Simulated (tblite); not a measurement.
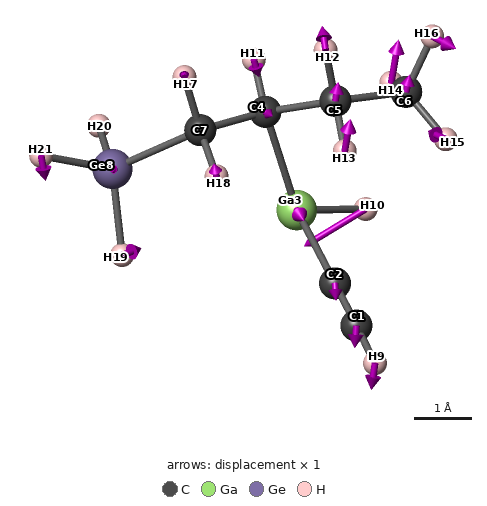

A relaxation of C6H13GaGe. The starting structure is drawn; purple arrows show the displacements, at their true length. The two geometries are superimposed by the best rigid fit.

The picture is a ball-and-stick view, seen at a tilt.

All numbers below come from GFN2-xTB geometry optimisation, gas phase (tblite). 

Q: Atoms of which element are displaced furthest, and by how much?

A: Hydrogen: up to 1.28 Å, against 0.40 Å for gallium.

Q: What did the optimiser do to the structure, and how much energy did it gain?

A: The atom that moves furthest after the best rigid fit is H10 (1.28 Å). Largest moves by element: H 1.28 Å, Ga 0.40 Å, C 0.40 Å, Ge 0.11 Å. Some distances before and after: Ga3–C6 2.989 → 3.250 Å, C2–Ga3 2.106 → 1.970 Å, Ge8–H20 1.548 → 1.499 Å, Ga3–H10 1.628 → 1.583 Å. Bond angles that change, for instance: C2–Ga3–C4 104.7° → 118.9°, Ga3–C4–C5 99.0° → 110.1°, Ga3–C4–H11 119.5° → 109.9°. Among other motions, groups turn about C5–C6 by about 50°. After 95 geometry steps the energy has fallen by 0.951 eV.

The GFN2-xTB geometry optimisation behind this (21 atoms in its input) took 1.5 s of wall time on one thread of Arm Neoverse N1, with a peak memory of 0.18 GiB. The host was shared with other jobs, which can slow a run.
